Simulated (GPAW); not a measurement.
# zinc-blende (GaP)₁₋ₓ(InP)ₓ at x = 0.5: the P K absorption edge, part 3 of 3

Aim: the P K edge in zinc-blende (GaP)₁₋ₓ(InP)ₓ at x = 0.5, one member of a composition series.

GPAW 26.7.0; X-ray absorption from dipole matrix elements to empty bands, plane-wave PAW LDA.

So far. Step 5 (Spectrum with XCH, P atom 4): Main maxima below 24 eV (height): 1.7 eV (1.64), 3.9 eV (2.19), 6.6 eV (1.53) and 13.4 eV (1.00). A K edge sees empty p states on the absorber. Step 5 (Spectrum with XCH, P atom 4): The total-energy difference is 2147.03 eV. One term is added: -15.84 eV, since the hole is spin-paired here and a spin-polarised one costs that much less in the free atom (computed apart). The photon energy is then 2131.19 eV.

### Step 7. Spectrum with XCH, Ga atom 3

The holes are 8.0 Å apart. The excited electron is kept in the cell, where it fills the lowest empty states and screens the hole. After the field has converged, empty bands are computed with the density fixed and the dipole matrix elements are summed.

The absorber has 2 P at 2.39 Å and 2 P at 2.43 Å (tetrahedral).

xas.py

```python
import numpy as np
from ase import Atoms
from ase.parallel import parprint, paropen
from gpaw import GPAW, PW, FermiDirac, Mixer, MixerDif, setup_paths
from gpaw.test import gen
setup_paths.insert(0, '.')
gen('Ga', name='fch1s', xcname='LDA', corehole=(1, 0, 1), write_xml=True)
from gpaw.mpi import world
world.barrier()

atoms = Atoms('InPGaPGaPInPGaPGaPInPInP',
    cell=[[0, 5.66, 5.66],
     [5.66, 0, 5.66],
     [5.66, 5.66, 0]],
    scaled_positions=[[0.0002499, 0.0017467, 0.0000484],
     [0.1291404, 0.1310231, 0.1297558],
     [0.9995827, 0.0009202, 0.5006734],
     [0.1333683, 0.1175627, 0.6158128],
     [0.9996619, 0.5021678, 0.999583],
     [0.1207348, 0.6210619, 0.1195386],
     [0.0007764, 0.5014983, 0.4996853],
     [0.1164723, 0.6352921, 0.6340759],
     [0.4999755, 0.9996421, 0.0003872],
     [0.6159686, 0.1153334, 0.1342301],
     [0.4986573, 0.0009469, 0.4995353],
     [0.6287406, 0.1121951, 0.6295035],
     [0.5011259, 0.4990516, 0.9995351],
     [0.6342282, 0.6341222, 0.1155665],
     [0.5007901, 0.4997942, 0.4998184],
     [0.6205695, 0.6407608, 0.6194816]],
    pbc=True)
atoms.calc = calc = GPAW(legacy_gpaw=True, mode=PW(400, force_complex_dtype=True), xc='LDA', setups={2: 'fch1s'},
    kpts={'size': (3, 3, 3), 'gamma': True}, occupations=FermiDirac(0.04),
    charge=-1, mixer=Mixer(0.1, 5, 50), maxiter=150,
    convergence={'density': 0.0001, 'eigenstates': 1e-6}, txt='scf.txt')
energy = atoms.get_potential_energy() + calc.get_reference_energy()
ef = calc.get_fermi_level()
out = dict(energy=energy, fermi=ef, forces=atoms.get_forces().tolist())
parprint(f'all-electron energy {energy:.4f} eV, Fermi level {ef:.4f} eV')
ev = np.array([[calc.get_eigenvalues(k, s) for k in range(len(calc.get_ibz_k_points()))] for s in range(calc.get_number_of_spins())])
out['homo'], out['lumo'], out['counts'] = ev[ev < ef].max(), ev[ev > ef].min(), sorted(set((ev < ef).sum((0, 2)).tolist()))
out['filled'] = (ev[:, 0] < ef).sum(1).tolist()

from ase.units import Ha
from gpaw.xas import dipole_matrix_elements
nb = int(calc.get_number_of_electrons() / 2) + 185
top, nb = nb, nb + 8 + nb // 12
nscf = calc.fixed_density(kpts={'size': (4, 4, 4), 'gamma': True}, nbands=nb,
    convergence={'bands': top, 'eigenstates': 5e-3}, maxiter=60, txt='nscf.txt')
cell = atoms.cell.array
ops = [cell.T @ U.T @ np.linalg.inv(cell.T) for U in nscf.wfs.kd.symmetry.op_scc]
filled = [52]  # bands filled in the ground state, by spin
E = np.arange(-6, 30, 0.1)
fwhm = np.interp(E, [4, 25], [1.82, 3.5])
Y, X, zero, highest = 0, 0, 1e9, 1e9
for spin in range(nscf.get_number_of_spins()):
    wfs = nscf.wfs
    mine = wfs.bd.get_slice()  # this rank's bands
    A = dipole_matrix_elements(wfs.setups[2])
    eps = np.zeros((wfs.kd.nibzkpts, nb))
    d = np.zeros((3, A.shape[1], wfs.kd.nibzkpts, nb), complex)
    for kpt in wfs.kpt_u:
        if kpt.s == spin and 2 in kpt.P_ani:
            eps[kpt.k, mine] = kpt.eps_n * Ha
            d[:, :, kpt.k, mine] = (kpt.weight * wfs.nspins / 2) ** 0.5 * np.inner(A, kpt.P_ani[2])
    world.sum(eps)
    world.sum(d)
    T = np.einsum('amkn,bmkn->abkn', d, d.conj()).real
    T = sum(np.einsum('ai,ijkn,bj->abkn', R, T, R) for R in ops) / len(ops)
    empty = np.ones_like(eps, bool) & (np.arange(nb) >= filled[spin])
    zero, highest = min(zero, eps[empty].min()), min(highest, eps[:, top - 1].min())
    lines = [(eps, T, empty)] if spin == 0 else lines + [(eps, T, empty)]
for eps, T, empty in lines:
    f = np.einsum('aakn->akn', T).reshape(3, -1)
    x = eps.ravel() - zero
    w = np.interp(x, E, fwhm) / 2.35482
    g = np.exp(-0.5 * ((E[:, None] - x) / w) ** 2) / (w * (2 * np.pi) ** 0.5)
    Y = Y + (f * empty.ravel()) @ g.T
    X = X + (f * ~empty.ravel()) @ g.T
out.update(E=E.round(2).tolist(), xas=Y.tolist(), xes=X.tolist(), zero=zero, valid=highest - zero, nk=len(eps), nb=nb)
for i in range(0, len(E), 10):
    parprint(f'{E[i]:7.2f}', *(f'{v:10.3e}' for v in Y[:, i]))
import json
with paropen('out.json', 'w') as f:
    json.dump(out, f)
```

The run is started by

```
OMP_NUM_THREADS=1 mpirun -n 4 gpaw python xas.py
```

Numbers of over 12 decimals in the logs are rounded to 6 here.

Output:

```text
Input parameters:
  charge: -1
  convergence: {density: 0.0001,
                eigenstates: 1e-06}
  kpts: {gamma: True,
         size: (3, 3, 3)}
  maxiter: 150
  mixer: {backend: pulay,
          beta: 0.1,
          method: separate,
          nmaxold: 5,
          weight: 50}
  mode: {ecut: 400.0,
         force_complex_dtype: True,
         name: pw}
  occupations: {fixmagmom: False,
[...]
*p    :     0.576803
*d    :     0.000000
--------------------------------

Diagonalizing with gridspacing h=0.050

state   all-electron     PAW
-------------------------------
4s:      -0.729245    -0.729478
4p:      -0.423197    -0.423398
*d:                   -0.111370
*f:                   -0.021469
-------------------------------
all-electron energy -914448.8401 eV, Fermi level 6.0106 eV
[...]
28.00  1.381e-07  1.337e-07  1.317e-07
  29.00  1.149e-07  1.146e-07  1.141e-07
[key lines of the parts left out:]
Converged after 17 iterations.
Dipole moment: (-25.715415, -23.654922, -25.967223) |e|*Ang
Free energy:    -88.176295
Fermi level: 6.01056
```

It took 12 min on 4 MPI ranks of Arm Neoverse N1, shared host; peak memory 0.78 GiB; 46 min of CPU time.

The Ga K spectrum, Ga atom 3, excited-electron core hole (neutral cell) (energy from the bottom of the conduction band, which holds the excited electron; intensity scaled to a mean of 1 over the first 20 eV):

```csv
E (eV),isotropic,ε ∥ x,ε ∥ y,ε ∥ z
-2.0,0.00,0.00,0.00,0.00
-0.5,0.03,0.05,0.03,0.02
1.0,0.47,0.58,0.46,0.37
2.5,1.22,1.29,1.21,1.15
4.0,1.84,1.79,1.84,1.88
5.5,1.21,1.16,1.21,1.25
7.0,0.98,0.96,0.98,0.99
8.5,0.95,0.92,0.94,0.97
10.0,1.08,1.05,1.08,1.12
11.5,1.10,1.13,1.10,1.07
13.0,0.99,1.00,0.99,0.97
14.5,0.92,0.91,0.92,0.92
16.0,0.89,0.86,0.89,0.91
17.5,0.80,0.78,0.80,0.82
19.0,0.70,0.68,0.70,0.72
20.5,0.76,0.75,0.76,0.77
22.0,0.79,0.79,0.79,0.80
23.5,0.83,0.84,0.84,0.82
25.0,0.94,0.95,0.95,0.92
26.5,0.97,1.00,0.97,0.94
```

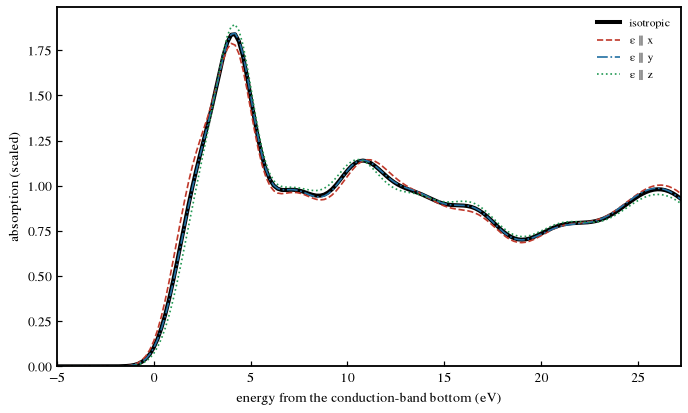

The Ga K edge, Ga atom 3, excited-electron core hole (neutral cell): main maxima at 4.2, 10.8 and 26.0 eV.

Main maxima below 26 eV (height): 4.2 eV (1.84), 10.8 eV (1.14) and 26.0 eV (0.98). 

The energy difference (zero at 10381 eV) isn't read as a photon energy: for so heavy an absorber the terms left out (the hole's spin, the functional's error) amount to tens of eV or more.

### Step 8. Results

```json
{"absorber and edge": "P K, atom 4 of the ground-state input (counted from 1)", "surroundings": "2 Ga at 2.39 Å and 2 In at 2.51 Å (distorted tetrahedral)", "highest intensity below 16 eV": "3.9 eV above the zero, height 2.19", "photon energy of the zero, with the added terms": "2131.2 eV (raw 2147.0 eV; LDA puts this hole about 8 eV below PBE, itself good to a few eV)"}
```

What this shows: The P K edge of atom 4, with 2 Ga at 2.39 Å and 2 In at 2.51 Å (distorted tetrahedral), has its highest intensity of the first 16 eV at 3.9 eV above the zero, near 2135 eV in photon energy (LDA puts this hole about 8 eV below PBE, itself good to a few eV), 2.2 times the mean level of the first 20 eV (Gaussian full width 0.9 eV up to 4 eV, rising linearly to 3.5 eV at 25 eV). The mesh is coarse (0.24 Å⁻¹ between points), so small maxima may be mesh ripples.

[Banner, clock and machine lines of the logs are left out without a mark of their own.]

[Logs are printed without paths, hosts, clocks, repeated set-up lines and the standing remarks that a program may print on its own settings, such as how far it seeks lower states.]

[Hosts, paths, dates, database ids (printed as entryN), source tags and the programs' standing remarks are cut or masked in the printed files.]

[Lists of maxima count a maximum above −3 eV only where it reaches 4 % of the highest in the window and stands out from its surroundings by 2 % of it (1.5 % where it reaches 55 %); shoulders and weaker maxima are passed over, and of the rest the first, up to two pre-edge ones and the few strongest are named.]
